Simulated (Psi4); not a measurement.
# C4F6 (SMILES FC(F)=C(F)C(F)=C(F)F): wB97X/def2-SVP

What is the vertical ionisation energy of C4F6 at wB97X/def2-SVP? 

The results are computed with Psi4 1.11.

## 1. The molecule

C4F6: 10 atoms, total charge 0, spin state singlet. As SMILES, `FC(F)=C(F)C(F)=C(F)F`. The shape is that of a PBE0-D4/def2-TZVP optimisation. This is one conformer, not always the lowest.

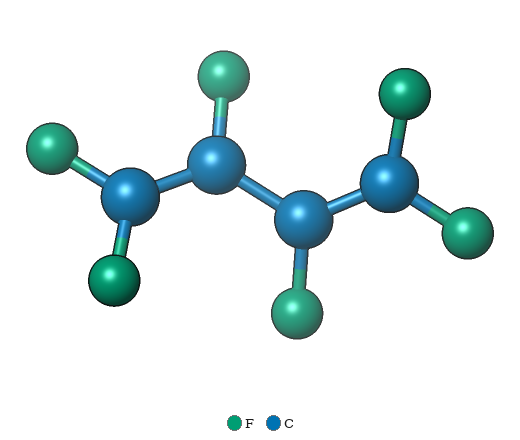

Viewed from a chosen angle; fluorine teal, carbon blue.

## 2. The energy at wB97X/def2-SVP

The input, c4f6.py:

```python
import psi4

psi4.set_memory(2200000000)
psi4.set_num_threads(1)
psi4.set_output_file('c4f6.out', False)

geom = psi4.geometry("""
F     -2.053810     1.662800     1.377130
C     -0.968210     0.957120     1.216850
F     -0.221410     0.945930     2.287420
C     -0.667650     0.310880     0.093330
F     -1.492030     0.446590    -0.950910
C      0.469880    -0.568880    -0.081660
F      0.861420    -1.269360     0.988150
C      1.122480    -0.755840    -1.225950
F      0.870130    -0.099570    -2.325770
F      2.079220    -1.629640    -1.378580
symmetry c1
""")

psi4.set_options({
    'basis': 'def2-SVP',
    'puream': True,
    'e_convergence': 1e-09,
    'd_convergence': 1e-08,
    'scf_type': 'pk',
    'dft_radial_points': 99,
    'dft_spherical_points': 590,
})

E, wfn = psi4.energy("WB97X", return_wfn=True)
print(f'WB97X energy: {E:.10f} Eh')
for k, v in sorted(psi4.core.scalar_variables().items()):
    print(f'{k:45s} {v:18.10f}')
```

On the command line:

```sh
python c4f6.py
```

c4f6.out:

```text
[...]
  Running in c1 symmetry.
[...]
  Nuclear repulsion =  564.449320957718328
[...]
  Multiplicity = 1
[...]
  Nalpha       = 39
  Nbeta        = 39
[...]
    Number of basis functions: 140
[...]
   @RKS iter   1:  -750.52888314753727   -2.34652e-01   3.81610e-03 ADIIS/DIIS
[...]
   @RKS iter  12:  -750.63903997343039   -1.87583e-11   9.79694e-09 DIIS
[...]
    Orbital Energies [Eh]
    ---------------------
    Doubly Occupied:
       1A    -24.816428     2A    -24.816378     3A    -24.814188
       4A    -24.814186     5A    -24.785402     6A    -24.785397
       7A    -10.467591     8A    -10.467561     9A    -10.391258
      10A    -10.391052    11A     -1.434371    12A     -1.433396
      13A     -1.372435    14A     -1.369764    15A     -1.363388
      16A     -1.355644    17A     -0.971205    18A     -0.916471
      19A     -0.805518    20A     -0.772531    21A     -0.742447
      22A     -0.731779    23A     -0.711843    24A     -0.700133
      25A     -0.681658    26A     -0.674459    27A     -0.657658
      28A     -0.608898    29A     -0.595905    30A     -0.593980
      31A     -0.591509    32A     -0.586491    33A     -0.585353
      34A     -0.568714    35A     -0.562666    36A     -0.560161
[...]
  @RKS Final Energy:  -750.63903997343039
   => Energetics <=
    Nuclear Repulsion Energy =            564.4493209577183279
    One-Electron Energy =               -2161.7129343539077126
    Two-Electron Energy =                 907.5631200711302426
    DFT Exchange-Correlation Energy =     -60.9385466483712079
    Empirical Dispersion Energy =           0.0000000000000000
    VV10 Nonlocal Energy =                  0.0000000000000000
    Total Energy =                       -750.6390399734303855
[...]
 Multipole Moments:
 ------------------------------------------------------------------------------------
     Multipole            Electronic (a.u.)      Nuclear  (a.u.)        Total (a.u.)
 ------------------------------------------------------------------------------------
 L = 1.  Multiply by 2.5417464519 to convert [e a0] to [Debye]
 Dipole X            :          0.0937761           -0.0304044            0.0633717
 Dipole Y            :          0.1223292           -0.0396456            0.0826837
 Dipole Z            :         -0.0055297            0.0017932           -0.0037365
 Magnitude           :                                                    0.1042426
[...]
```

On the terminal:

```text
WB97X energy: -750.6390399734 Eh
CURRENT ENERGY                                   -750.6390399734
CURRENT REFERENCE ENERGY                         -750.6390399734
DD SOLVATION ENERGY                                 0.0000000000
DFT FUNCTIONAL TOTAL ENERGY                      -750.6390399734
DFT TOTAL ENERGY                                 -750.6390399734
DFT VV10 ENERGY                                     0.0000000000
DFT XC ENERGY                                     -60.9385466484
GRID ELECTRONS ALPHA                               39.0000003960
GRID ELECTRONS BETA                                39.0000003960
GRID ELECTRONS TOTAL                               78.0000007921
NUCLEAR REPULSION ENERGY                          564.4493209577
ONE-ELECTRON ENERGY                             -2161.7129343539
PCM POLARIZATION ENERGY                             0.0000000000
PE ENERGY                                           0.0000000000
SCF ITERATION ENERGY                             -750.6390399734
SCF ITERATIONS                                     12.0000000000
SCF TOTAL ENERGY                                 -750.6390399734
TWO-ELECTRON ENERGY                               907.5631200711
XC GRID RADIAL POINTS                              99.0000000000
XC GRID SPHERICAL POINTS                          590.0000000000
XC GRID TOTAL POINTS                           548539.0000000000
```

It took 30 s on 1 thread of Intel Xeon 6975P-C (Granite Rapids), shared host; peak memory 1.5 GiB.

## 3. The doublet cation: energy and forces at U-wB97X/def2-SVP

The input, c4f6.dat:

```
memory 2.2 GB

molecule {
  1 2
  F     -2.053810     1.662800     1.377130
  C     -0.968210     0.957120     1.216850
  F     -0.221410     0.945930     2.287420
  C     -0.667650     0.310880     0.093330
  F     -1.492030     0.446590    -0.950910
  C      0.469880    -0.568880    -0.081660
  F      0.861420    -1.269360     0.988150
  C      1.122480    -0.755840    -1.225950
  F      0.870130    -0.099570    -2.325770
  F      2.079220    -1.629640    -1.378580
  units angstrom
  symmetry c1
  no_reorient
  no_com
}

set basis def2-SVP
set reference uks
set puream true
set e_convergence 1e-09
set d_convergence 1e-08
set scf_type pk
set dft_radial_points 99
set dft_spherical_points 590
set maxiter 100

result, w = gradient("wb97x", return_wfn=True)
print_variables()
```

On the command line:

```sh
psi4 -n 1 c4f6.dat c4f6.out
```

c4f6.out:

```text
[...]
  Running in c1 symmetry.
[...]
  Nuclear repulsion =  564.449320957718328
[...]
  Multiplicity = 2
[...]
  Nalpha       = 39
  Nbeta        = 38
[...]
    Number of basis functions: 140
[...]
   @UKS iter   1:  -750.17874723569480    1.15484e-01   3.89674e-03 DIIS/ADIIS
[...]
   @UKS iter  14:  -750.29488265385351   -1.55751e-11   9.70758e-09 DIIS
[...]
   @S^2 Observed:                7.723617654E-01
[...]
    Orbital Energies [Eh]
    ---------------------
    Alpha Occupied:
       1A    -25.050755     2A    -25.050704     3A    -25.046339
       4A    -25.046337     5A    -25.019889     6A    -25.019884
       7A    -10.739747     8A    -10.739714     9A    -10.655085
      10A    -10.654879    11A     -1.666183    12A     -1.664968
      13A     -1.602911    14A     -1.600422    15A     -1.594935
      16A     -1.586759    17A     -1.230967    18A     -1.180608
      19A     -1.040270    20A     -1.000047    21A     -0.977958
      22A     -0.960429    23A     -0.944258    24A     -0.926575
      25A     -0.920224    26A     -0.910464    27A     -0.886324
      28A     -0.840292    29A     -0.822180    30A     -0.819217
      31A     -0.817505    32A     -0.812036    33A     -0.811360
      34A     -0.792430    35A     -0.785621    36A     -0.784114
[...]
  @UKS Final Energy:  -750.29488265385351
   => Energetics <=
    Nuclear Repulsion Energy =            564.4493209577183279
    One-Electron Energy =               -2143.5400224932463971
    Two-Electron Energy =                 889.4630469986801700
    DFT Exchange-Correlation Energy =     -60.6672281170055925
    Empirical Dispersion Energy =           0.0000000000000000
    VV10 Nonlocal Energy =                  0.0000000000000000
    Total Energy =                       -750.2948826538535059
[...]
 Multipole Moments:
 ------------------------------------------------------------------------------------
     Multipole            Electronic (a.u.)      Nuclear  (a.u.)        Total (a.u.)
 ------------------------------------------------------------------------------------
 L = 1.  Multiply by 2.5417464519 to convert [e a0] to [Debye]
 Dipole X            :         -0.1521236            0.2469494            0.0948258
 Dipole Y            :         -0.1983197            0.3220660            0.1237463
 Dipole Z            :          0.0088134           -0.0143997           -0.0055863
 Magnitude           :                                                    0.1560010
[...]
  -Total Gradient:
     Atom            X                  Y                   Z
    ------   -----------------  -----------------  -----------------
       1       -0.031792640997     0.021487461130     0.012413073827
       2        0.031145695193    -0.050604671817    -0.097878889745
       3        0.015125138913     0.003925142793     0.032423300882
       4       -0.012135402506     0.041717111087     0.082873456877
       5       -0.018278857298    -0.003885417077    -0.020284520633
       6        0.039778052283    -0.005650070746    -0.084514050105
       7        0.001910012590    -0.017477883893     0.021250541503
       8       -0.052648508927     0.022540526556     0.099163156417
       9       -0.001576560028     0.013751478177    -0.033229960937
      10        0.028466242029    -0.025812548902    -0.012215679483
[...]
```

Wall time 66 s (1 thread of Intel Xeon 6975P-C (Granite Rapids), shared host); peak memory 1.5 GiB.

## 4. Summary of results

At wB97X/def2-SVP:

| quantity | value |
| --- | --- |
| singlet C4F6: total energy | -750.63904 Eh |
| singlet C4F6: dipole moment | 0.26 D |
| singlet C4F6: HOMO energy | -9.27 eV |
| singlet C4F6: LUMO energy | 1.27 eV |
| singlet C4F6: HOMO–LUMO gap | 10.54 eV |
| doublet cation: total energy | -750.29488 Eh |
| doublet cation: HOMO energy (highest over α and β) | -16.27 eV |
| doublet cation: LUMO energy (lowest over α and β) | -9.44 eV |
| doublet cation: ⟨S²⟩ | 0.772 |
| doublet cation: largest force on an atom | 5.889 eV/Å |
| vertical ionisation energy (to the doublet cation) | 9.365 eV |

The vertical ionisation energy comes to 9.36 eV (904 kJ/mol). −ε(HOMO) before ionisation, 9.27 eV, is 0.09 eV below this ionisation energy.
